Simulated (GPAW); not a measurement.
# How all numerical settings together moves the magnetism of free-standing square Fe monolayer, spacing 3.024 A

Wanted: the cheapest choice of all numerical settings together that holds the magnetic results of free-standing square Fe monolayer, spacing 3.024 A.

Calculated with GPAW 26.7.0; LDA; plane waves with GPAW's PAW setups, scalar-relativistic.

**1. The starting structure**

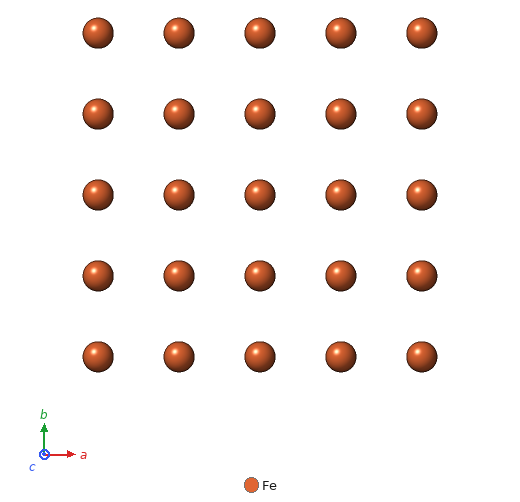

The cell as given, from above (iron orange). 4×4×1 cells are drawn. Some periodic images of atoms are drawn too.

The cell holds 1 atom: 1 Fe. Cell: a = 3.024 Å, b = 3.024 Å, c = 14.000 Å, α = 90.0°, β = 90.0°, γ = 90.0°. model lattice. Vacuum lies along c.

**2. Rung 1 (280 eV, mesh 4×4×1), start ferro +**

Several settings change at once from rung to rung, from a quick look to a careful run; the headings and inputs name them.

File order1.py:

```python
import json
import numpy as np
from ase import Atoms
from ase.parallel import paropen, parprint
from gpaw import GPAW

atoms = Atoms(['Fe'],
    cell=[[3.024, 0.0, 0.0],
         [0.0, 3.024, 0.0],
         [0.0, 0.0, 14.0]],
    scaled_positions=[[0.0, 0.0, 0.5]],
    pbc=True,
    magmoms=[2.8])
atoms.calc = GPAW(mode={'name': 'pw', 'ecut': 280},
    xc='LDA',
    kpts={'size': (4, 4, 1), 'gamma': True},
    occupations={'name': 'fermi-dirac', 'width': 0.2},
    convergence={'density': 1e-05, 'energy': 1e-05},
    maxiter=200,
    txt='order1.txt')
e = atoms.get_potential_energy(force_consistent=True)
res = {'free_energy': e, 'energy_sigma0': atoms.get_potential_energy(), 'fermi_energy': atoms.calc.get_fermi_level()}
res['moments'] = atoms.get_magnetic_moments().tolist()
res['total'] = atoms.get_magnetic_moment()
parprint('site moments (muB):', np.round(res['moments'], 3))
parprint(f"total moment: {res['total']:.3f} muB")
parprint(f'free energy: {e:.6f} eV')
atoms.calc.write('order1.gpw')
with paropen('results.json', 'w') as f:
    json.dump(res, f)
```

On the command line:

```sh
> OMP_NUM_THREADS=1 python3 order1.py > order1.log
```

Numbers of over 12 decimals in the logs are rounded to 6 here.

The log of the run:

```text
site moments (muB): [2.945]
total moment: 3.153 muB
free energy: -6.057639 eV

--- order1.txt ---
Input parameters:
  mode=PW(ecut=280),
  convergence={'density': 1e-05, 'energy': 1e-05},
  kpts=MonkhorstPack(size=(4, 4, 1), gamma=True),
  maxiter=200,
  occupations=Occupations(name='fermi-dirac', width=0.2),
  xc=XC(name='LDA')

Diagonalizing LCAO Hamiltonian
Converting LCAO to pw mode
   .------.
  /|      |
 * |      |
 | |      |
 | |      |
 | |      |
 | |      |
 | |      |
 | |      |
 | |      |
 Fe|      |
 | |      |
 | |      |
 | |      |
 | |      |
 | |      |
 | |      |
 | .------.
 |/      /
 *------*

Atoms  # Å, Bohr magnetons
|   | symbol |        x |        y |        z |    initial magnetic moments |
|---|--------|----------|----------|----------|-----------------------------|
| 0 |     Fe | 0.000000 | 0.000000 | 7.000000 | ( 0.0000,  0.0000,  2.8000) |

Unit cell  # Å
| periodic |        x |        y |         z |   lengths |    angles |
|----------|----------|----------|-----------|-----------|-----------|
|      yes | 3.024000 | 0.000000 |  0.000000 |  3.024000 | 90.000000 |
|      yes | 0.000000 | 3.024000 |  0.000000 |  3.024000 | 90.000000 |
|      yes | 0.000000 | 0.000000 | 14.000000 | 14.000000 | 90.000000 |

Number of symmetries: 16

BZ-sampling:
  Number of BZ points: 16
  Number of IBZ points: 6

  Monkhorst-Pack size: [4, 4, 1]
  Monkhorst-Pack shift: [0.125, 0.125, 0.0]

Plane wave coefficients: 1392
Cutoff: 280.0 eV

Spin-components: 2 (collinear spins)
Bands:           9
Projectors:      6
Spin-degeneracy: 1
Datatype:        complex128

Parallelization:
  kpt:    1
  domain: 1
  band:   1

Density:
  Valence electrons: 8.0
  Components: 2
  Grid points: [12 12 56]
  Charge: 0.0  # |e|

Potential:
  Grid points: [12 12 56]

[... setups left out ...]
Reference energy: -34557.939371  # eV

eigensolver:
  PPCG
  Converge bands: occupied
  niter=2

density mixing:
  MSR1-Mixer
  Pratt-step length: 0.05
  Maximum mixing coefficient: 0.75
  Old densities: 10
  SVD Regularization: 0.005
  Good broyden scale: 1.0
  Trust region scale: 1.0
  Backstep threshold: 4.0
  History deletion threshold: 6.0
  Fourier metric: weight=20.0, sigma=0.015

occupation numbers:
  Fermi-Dirac:
    width: 0.2000  # eV

poisson solver:
  ecut: 2240.0  # eV

xc functional:
  name: None

convergence criteria:
- Maximum integral of absolute [dens]ity change: 1e-05 electrons / valence electron
- Maximum [total energy] change in last 3 cyles: 1e-05 eV / valence electron
- Maximum integral of absolute [eigenst]ate change: 4e-08 eV^2 / valence electron
maximum number of iterations: 200

SCF iterations
|iter     |      energy | eigst |  dens |  magmom |
|---------|-------------|-------|-------|---------|
|iter:   1|       0s |   -6.282760 | -0.36 |       |  +2.8044|
|iter:   2|       0s |   -6.078871 | -1.39 | -0.71 |  +2.8189|
|iter:   3|       0s |   -5.814633 | -0.95 | -0.78 |  +2.9428|
|iter:   4|       0s |   -5.829264 | -2.27 | -1.14 |  +3.0391|
|iter:   5|       1s |   -5.843079 | -2.53 | -1.40 |  +3.1486|
|iter:   6|       1s |   -5.844308 | -3.48 | -2.13 |  +3.1607|
|iter:   7|       1s |   -5.844430 | -4.14 | -2.64 |  +3.1567|
|iter:   8|       1s |   -5.844529 | -4.59 | -3.04 |  +3.1542|
|iter:   9|       1s |   -5.844574 | -5.06 | -3.48 |  +3.1530|
|iter:  10|       1s |   -5.844579c| -5.50 | -4.28 |  +3.1529|
|iter:  11|       2s |   -5.844579c| -5.90 | -4.66 |  +3.1529|
|iter:  12|       2s |   -5.844583c| -6.32 | -4.83 |  +3.1529|
|iter:  13|       2s |   -5.844582c| -6.65 | -5.05c|  +3.1529|
|iter:  14|       2s |   -5.844582c| -6.93 | -5.54c|  +3.1529|
|iter:  15|       2s |   -5.844582c| -7.29 | -5.48c|  +3.1529|
|iter:  16|       2s |   -5.844582c| -7.52c| -5.95c|  +3.1529|

Converged in 16 steps
Energy contributions relative to reference atoms: (reference = -34557.939371)

Energy contributions:
  Kinetic:          12.096553
  Coulomb:         -10.515405
  Zero:              0.227283
  External:          0.000000
  Xc:               -7.439955
  Entropy:          -0.426114
  Spinorbit:         0.000000
  ----------------------------
  Free energy:      -6.057639
  Extrapolated:     -5.844582

dipole moment: (-7.298062, -7.298062, -0.000070)  # |e|*Ang

Total magnetic moment: (0.000000, 0.000000, 3.152931)

Local magnetic moments
|        x |        y |        z |
|----------|----------|----------|
| 0.000000 | 0.000000 | 2.945326 |  # Fe   0

Fermi level: -2.749
Eigenvalues  # (at kpt = [0.000, 0.000, 0.000])
| band index |      eig [eV] | occ [0-1] |      eig [eV] | occ [0-1] |
|------------|---------------|-----------|---------------|-----------|
|          0 |        -7.039 |     1.000 |        -6.433 |     1.000 |
|          1 |        -5.593 |     1.000 |        -3.410 |     0.965 |
|          2 |        -5.386 |     1.000 |        -2.827 |     0.596 |
|          3 |        -4.903 |     1.000 |        -2.058 |     0.030 |
|          4 |        -4.903 |     1.000 |        -2.058 |     0.030 |
|          5 |        -4.585 |     1.000 |        -1.825 |     0.010 |
|          6 |        -2.081 |     0.034 |        -1.601 |     0.003 |
|          7 |         0.989 |     0.000 |         1.073 |     0.000 |
|          8 |         2.183 |     0.000 |         2.236 |     0.000 |

No gap
No difference between direct/indirect transitions
```

Wall time 4 s (1 MPI rank of Arm Neoverse V2, shared host); peak memory 0.13 GiB.

Spin moment in the augmentation sphere by atom:

```
atom  spin moment in the augmentation sphere (μB)
 Fe1                                         2.95
```

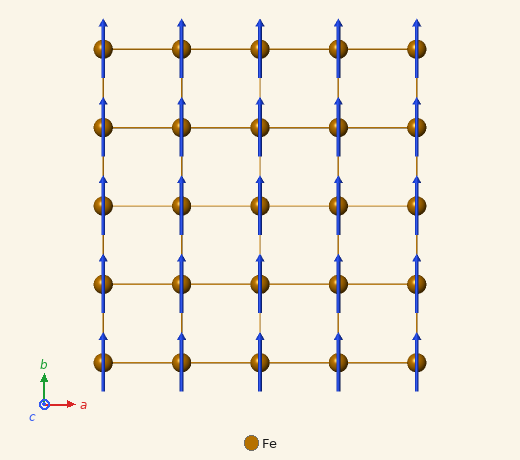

Spin moment in the augmentation sphere as arrows, the longest 2.95 μB. Up and down stand for the sign. Arrows give size and sign along the axis of quantisation, drawn up and down the page. 4×4×1 cells are drawn. Some periodic images of atoms are drawn too.

Numbers from this step:

```yaml
magnetization: 3.153 μB
final_state: ferromagnetic
```

After 16 cycles the largest moment stands at 2.95 μB.

**3. Rung 1 (280 eV, mesh 2×4×1), start antiferro q=(1/2,1/2,0) +-**

The second start gives the energy difference between the two end states, the quantity that is followed up the ladder. Its q is in fractions of the reciprocal vectors of the first run's cell.

File order2.py:

```python
import json
import numpy as np
from ase import Atoms
from ase.parallel import paropen, parprint
from gpaw import GPAW

atoms = Atoms(['Fe', 'Fe'],
    cell=[[6.048, 0.0, 0.0],
         [3.024, 3.024, 0.0],
         [0.0, 0.0, 14.0]],
    scaled_positions=[[0.0, 0.0, 0.5],
         [0.5, 0.0, 0.5]],
    pbc=True,
    magmoms=[2.8, -2.8])
atoms.calc = GPAW(mode={'name': 'pw', 'ecut': 280},
    xc='LDA',
    kpts={'size': (2, 4, 1), 'gamma': True},
    occupations={'name': 'fermi-dirac', 'width': 0.2},
    convergence={'density': 1e-05, 'energy': 1e-05},
    maxiter=200,
    txt='order2.txt')
e = atoms.get_potential_energy(force_consistent=True)
res = {'free_energy': e, 'energy_sigma0': atoms.get_potential_energy(), 'fermi_energy': atoms.calc.get_fermi_level()}
res['moments'] = atoms.get_magnetic_moments().tolist()
res['total'] = atoms.get_magnetic_moment()
parprint('site moments (muB):', np.round(res['moments'], 3))
parprint(f"total moment: {res['total']:.3f} muB")
parprint(f'free energy: {e:.6f} eV')
atoms.calc.write('order2.gpw')
with paropen('results.json', 'w') as f:
    json.dump(res, f)
```

On the command line:

```sh
> OMP_NUM_THREADS=1 python3 order2.py > order2.log
```

The log of the run:

```text
UserWarning: Initial realspace grid (24,18,56) inconsistent with symmetries.
UserWarning: Using symmetrized grid: (24,24,56).

site moments (muB): [ 2.957 -2.957]
total moment: -0.000 muB
free energy: -11.971670 eV

--- order2.txt ---
Input parameters:
  mode=PW(ecut=280),
  convergence={'density': 1e-05, 'energy': 1e-05},
  kpts=MonkhorstPack(size=(2, 4, 1), gamma=True),
  maxiter=200,
  occupations=Occupations(name='fermi-dirac', width=0.2),
  xc=XC(name='LDA')

Diagonalizing LCAO Hamiltonian
Converting LCAO to pw mode

       Fe     Fe

Atoms  # Å, Bohr magnetons
|   | symbol |        x |        y |        z |    initial magnetic moments |
|---|--------|----------|----------|----------|-----------------------------|
| 0 |     Fe | 0.000000 | 0.000000 | 7.000000 | ( 0.0000,  0.0000,  2.8000) |
| 1 |     Fe | 3.024000 | 0.000000 | 7.000000 | ( 0.0000,  0.0000, -2.8000) |

Number of symmetries: 8

BZ-sampling:
  Number of BZ points: 8
  Number of IBZ points: 5

  Monkhorst-Pack size: [2, 4, 1]
  Monkhorst-Pack shift: [0.25, 0.125, 0.0]

Plane wave coefficients: 2784
Cutoff: 280.0 eV

Spin-components: 2 (collinear spins)
Bands:           14
Projectors:      12
Spin-degeneracy: 1
Datatype:        complex128

Parallelization:
  kpt:    1
  domain: 1
  band:   1

Density:
  Valence electrons: 16.0
  Components: 2
  Grid points: [24 24 56]
  Charge: 0.0  # |e|

Potential:
  Grid points: [24 24 56]

[... setups left out ...]
Reference energy: -69115.878741  # eV

convergence criteria:
- Maximum integral of absolute [dens]ity change: 1e-05 electrons / valence electron
[...]
|iter:  12|       8s |  -11.430617c| -6.24 | -4.23 |  -0.0000|
|iter:  13|       9s |  -11.430632c| -6.63 | -4.27 |  -0.0000|
|iter:  14|       9s |  -11.430637c| -6.98 | -4.57 |  -0.0000|
|iter:  15|      10s |  -11.430637c| -7.28 | -5.11c|  -0.0000|
|iter:  16|      11s |  -11.430637c| -7.53c| -5.21c|  -0.0000|

Converged in 16 steps
Energy contributions relative to reference atoms: (reference = -69115.878741)

Energy contributions:
  Kinetic:          25.079293
  Coulomb:         -21.685917
  Zero:              0.451680
  External:          0.000000
  Xc:              -14.734661
  Entropy:          -1.082065
  Spinorbit:         0.000000
  ----------------------------
  Free energy:     -11.971670
  Extrapolated:    -11.430637

dipole moment: (-29.246039, -14.623003, -0.000140)  # |e|*Ang

Total magnetic moment: (0.000000, 0.000000, -0.000001)

Local magnetic moments
|        x |        y |         z |
|----------|----------|-----------|
| 0.000000 | 0.000000 |  2.956813 |  # Fe   0
| 0.000000 | 0.000000 | -2.956813 |  # Fe   1

Fermi level: -2.712
Eigenvalues  # (at kpt = [0.000, 0.000, 0.000])
| band index |      eig [eV] | occ [0-1] |      eig [eV] | occ [0-1] |
|------------|---------------|-----------|---------------|-----------|
|          0 |        -6.795 |     1.000 |        -6.795 |     1.000 |
|          1 |        -5.500 |     1.000 |        -5.500 |     1.000 |
|          2 |        -5.259 |     1.000 |        -5.259 |     1.000 |
|          3 |        -5.235 |     1.000 |        -5.235 |     1.000 |
|          4 |        -5.235 |     1.000 |        -5.235 |     1.000 |
[...]
|         10 |        -2.249 |     0.090 |        -2.249 |     0.090 |
|         11 |        -1.959 |     0.023 |        -1.959 |     0.023 |
|         12 |         1.091 |     0.000 |         1.091 |     0.000 |
|         13 |         1.091 |     0.000 |         1.091 |     0.000 |

No gap
No difference between direct/indirect transitions
```

It took 13 s on 1 MPI rank; peak memory 0.19 GiB.

Spin moment in the augmentation sphere by atom:

```
atom  spin moment in the augmentation sphere (μB)
 Fe1                                         2.96
 Fe2                                        -2.96
```

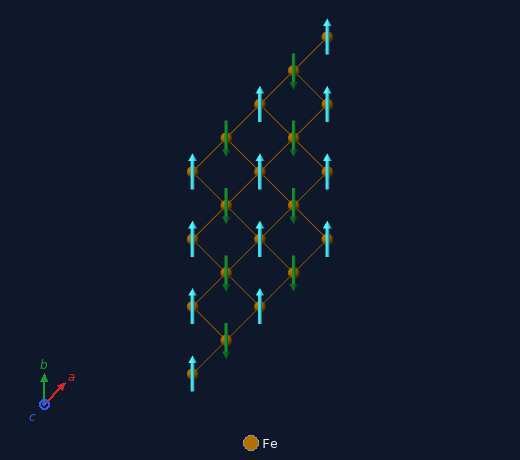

Spin moment in the augmentation sphere as arrows, the longest 2.96 μB. Up and down stand for the sign. Arrows give size and sign along the axis of quantisation, drawn up and down the page. The two directions have two colours. 2×3×1 cells are drawn. Some periodic images of atoms are drawn too.

Numbers from this step:

| Item | Value |
| --- | --- |
| magnetization | 0 μB |
| final state | antiferromagnetic |

This start lies +71.8 meV a seeded atom from the first; its largest moment is 2.96 μB.

**4. Rung 2 (380 eV, mesh 6×6×1), start ferro +**

order1.py is the script of step 2 with these lines changed:

```diff
@@ -13,6 +13,6 @@
     magmoms=[2.8])
-atoms.calc = GPAW(mode={'name': 'pw', 'ecut': 280},
+atoms.calc = GPAW(mode={'name': 'pw', 'ecut': 380},
     xc='LDA',
-    kpts={'size': (4, 4, 1), 'gamma': True},
-    occupations={'name': 'fermi-dirac', 'width': 0.2},
+    kpts={'size': (6, 6, 1), 'gamma': True},
+    occupations={'name': 'fermi-dirac', 'width': 0.15},
     convergence={'density': 1e-05, 'energy': 1e-05},
```

On the command line:

```sh
> OMP_NUM_THREADS=1 python3 order1.py > order1.log
```

The log of the run:

```text
site moments (muB): [3.064]
total moment: 3.304 muB
free energy: -6.085265 eV

--- order1.txt ---
Input parameters:
  mode=PW(ecut=380),
  convergence={'density': 1e-05, 'energy': 1e-05},
  kpts=MonkhorstPack(size=(6, 6, 1), gamma=True),
  maxiter=200,
  occupations=Occupations(name='fermi-dirac', width=0.15),
  xc=XC(name='LDA')

Diagonalizing LCAO Hamiltonian
Converting LCAO to pw mode
   .------.
  /|      |
[...]
|          3 |        -5.114 |     1.000 |        -2.189 |     0.013 |
|          4 |        -5.114 |     1.000 |        -2.189 |     0.013 |
|          5 |        -4.791 |     1.000 |        -1.802 |     0.001 |
|          6 |        -2.100 |     0.007 |        -1.723 |     0.001 |
|          7 |         0.985 |     0.000 |         1.075 |     0.000 |
|          8 |         2.196 |     0.000 |         2.258 |     0.000 |

No gap
No difference between direct/indirect transitions


[key lines of the parts left out:]
Free energy:      -6.085265
Converged in 19 steps
dipole moment: (-7.320699, -7.320699, -0.000070)  # |e|*Ang
Fermi level: -2.837
```

It took 8.6 s on 1 MPI rank; peak memory 0.15 GiB.

This step gave:

```yaml
magnetization: 3.304 μB
final_state: ferromagnetic
largest_moment: 3.064 μB
```

The largest moment moves by +0.12 μB from rung 1, at 2.2 times its CPU time.

**5. Rung 2 (380 eV, mesh 3×6×1), start antiferro q=(1/2,1/2,0) +-**

order2.py is the script of step 3 with these lines changed:

```diff
@@ -14,6 +14,6 @@
     magmoms=[2.8, -2.8])
-atoms.calc = GPAW(mode={'name': 'pw', 'ecut': 280},
+atoms.calc = GPAW(mode={'name': 'pw', 'ecut': 380},
     xc='LDA',
-    kpts={'size': (2, 4, 1), 'gamma': True},
-    occupations={'name': 'fermi-dirac', 'width': 0.2},
+    kpts={'size': (3, 6, 1), 'gamma': True},
+    occupations={'name': 'fermi-dirac', 'width': 0.15},
     convergence={'density': 1e-05, 'energy': 1e-05},
```

On the command line:

```sh
> OMP_NUM_THREADS=1 python3 order2.py > order2.log
```

The log of the run:

```text
UserWarning: Initial realspace grid (28,20,63) inconsistent with symmetries.
UserWarning: Using symmetrized grid: (28,28,63).

site moments (muB): [ 3.067 -3.067]
total moment: 0.000 muB
free energy: -11.861853 eV

--- order2.txt ---
Input parameters:
  mode=PW(ecut=380),
  convergence={'density': 1e-05, 'energy': 1e-05},
  kpts=MonkhorstPack(size=(3, 6, 1), gamma=True),
  maxiter=200,
[...]
|          3 |        -5.445 |     1.000 |        -5.445 |     1.000 |
|          4 |        -5.445 |     1.000 |        -5.445 |     1.000 |
[...]
|         10 |        -2.380 |     0.055 |        -2.380 |     0.055 |
|         11 |        -1.970 |     0.004 |        -1.970 |     0.004 |
|         12 |         1.081 |     0.000 |         1.081 |     0.000 |
|         13 |         1.081 |     0.000 |         1.081 |     0.000 |

No gap
No difference between direct/indirect transitions


[key lines of the parts left out:]
Free energy:     -11.861853
Converged in 21 steps
dipole moment: (-29.319063, -14.659516, -0.000140)  # |e|*Ang
Fermi level: -2.807
```

It took 41 s on 1 MPI rank; peak memory 0.24 GiB.

Numbers from this step:

```yaml
magnetization: 0 μB
final_state: antiferromagnetic
largest_moment: 3.067 μB
```

This start lies +154.3 meV a seeded atom from the first, a change of +82.5 meV since rung 1; its largest moment is 3.07 μB.

**6. Rung 3 (500 eV, mesh 8×8×1), start ferro +**

order1.py is the script of step 4 with these lines changed:

```diff
@@ -13,6 +13,6 @@
     magmoms=[2.8])
-atoms.calc = GPAW(mode={'name': 'pw', 'ecut': 380},
+atoms.calc = GPAW(mode={'name': 'pw', 'ecut': 500},
     xc='LDA',
-    kpts={'size': (6, 6, 1), 'gamma': True},
-    occupations={'name': 'fermi-dirac', 'width': 0.15},
+    kpts={'size': (8, 8, 1), 'gamma': True},
+    occupations={'name': 'fermi-dirac', 'width': 0.1},
     convergence={'density': 1e-05, 'energy': 1e-05},
```

On the command line:

```sh
> OMP_NUM_THREADS=1 python3 order1.py > order1.log
```

The log of the run:

```text
site moments (muB): [3.118]
total moment: 3.395 muB
free energy: -6.147084 eV

--- order1.txt ---
Input parameters:
  mode=PW(ecut=500),
  convergence={'density': 1e-05, 'energy': 1e-05},
  kpts=MonkhorstPack(size=(8, 8, 1), gamma=True),
  maxiter=200,
  occupations=Occupations(name='fermi-dirac', width=0.1),
  xc=XC(name='LDA')

Diagonalizing LCAO Hamiltonian
Converting LCAO to pw mode
   .------.
  /|      |
[...]
|          3 |        -5.184 |     1.000 |        -2.245 |     0.002 |
|          4 |        -5.184 |     1.000 |        -2.245 |     0.002 |
|          5 |        -4.871 |     1.000 |        -1.774 |     0.000 |
|          6 |        -2.114 |     0.001 |        -1.743 |     0.000 |
|          7 |         0.985 |     0.000 |         1.084 |     0.000 |
|          8 |         2.195 |     0.000 |         2.267 |     0.000 |

No gap
No difference between direct/indirect transitions


[key lines of the parts left out:]
Free energy:      -6.147084
Converged in 20 steps
dipole moment: (-7.325530, -7.325530, -0.000070)  # |e|*Ang
Fermi level: -2.855
```

It took 16 s on 1 MPI rank; peak memory 0.18 GiB.

Read from the output:

| Item | Value |
| --- | --- |
| magnetization | 3.395 μB |
| final state | ferromagnetic |
| largest moment | 3.118 μB |

The largest moment moves by +0.05 μB from rung 2, at 1.9 times its CPU time.

**7. Rung 3 (500 eV, mesh 4×8×1), start antiferro q=(1/2,1/2,0) +-**

order2.py is the script of step 5 with these lines changed:

```diff
@@ -14,6 +14,6 @@
     magmoms=[2.8, -2.8])
-atoms.calc = GPAW(mode={'name': 'pw', 'ecut': 380},
+atoms.calc = GPAW(mode={'name': 'pw', 'ecut': 500},
     xc='LDA',
-    kpts={'size': (3, 6, 1), 'gamma': True},
-    occupations={'name': 'fermi-dirac', 'width': 0.15},
+    kpts={'size': (4, 8, 1), 'gamma': True},
+    occupations={'name': 'fermi-dirac', 'width': 0.1},
     convergence={'density': 1e-05, 'energy': 1e-05},
```

On the command line:

```sh
> OMP_NUM_THREADS=1 python3 order2.py > order2.log
```

The log of the run:

```text
UserWarning: Initial realspace grid (32,24,75) inconsistent with symmetries.
UserWarning: Using symmetrized grid: (32,32,75).

site moments (muB): [ 3.088 -3.088]
total moment: -0.000 muB
free energy: -11.900666 eV

--- order2.txt ---
Input parameters:
  mode=PW(ecut=500),
  convergence={'density': 1e-05, 'energy': 1e-05},
  kpts=MonkhorstPack(size=(4, 8, 1), gamma=True),
  maxiter=200,
[...]
|          3 |        -5.462 |     1.000 |        -5.462 |     1.000 |
|          4 |        -5.462 |     1.000 |        -5.462 |     1.000 |
[...]
|         10 |        -2.417 |     0.020 |        -2.417 |     0.020 |
|         11 |        -1.964 |     0.000 |        -1.964 |     0.000 |
|         12 |         1.097 |     0.000 |         1.097 |     0.000 |
|         13 |         1.097 |     0.000 |         1.097 |     0.000 |

No gap
No difference between direct/indirect transitions


[key lines of the parts left out:]
Free energy:     -11.900666
Converged in 21 steps
dipole moment: (-29.326565, -14.663267, -0.000140)  # |e|*Ang
Fermi level: -2.807
```

The job ended after 73 s (1 MPI rank; peak memory 0.34 GiB).

Read from the output:

```yaml
magnetization: 0 μB
final_state: antiferromagnetic
largest_moment: 3.088 μB
```

This start lies +196.8 meV a seeded atom from the first, a change of +42.4 meV since rung 2; its largest moment is 3.09 μB.

(Continued in part 2 of 2.)

[Logs and program files are shortened in this print: banners, set-up blocks, solver, clock and traceback lines can be left out without a mark of their own.]

[Logs are printed without paths, hosts, clocks, repeated set-up lines and the standing remarks that a program may print on its own settings, such as how far it seeks lower states.]

[Hosts, paths, dates, database ids (printed as entryN), source tags and the programs' standing remarks are cut or masked in the printed files.]

[Where a cell is said to come from a database of computed structures, the database is the Materials Project.]
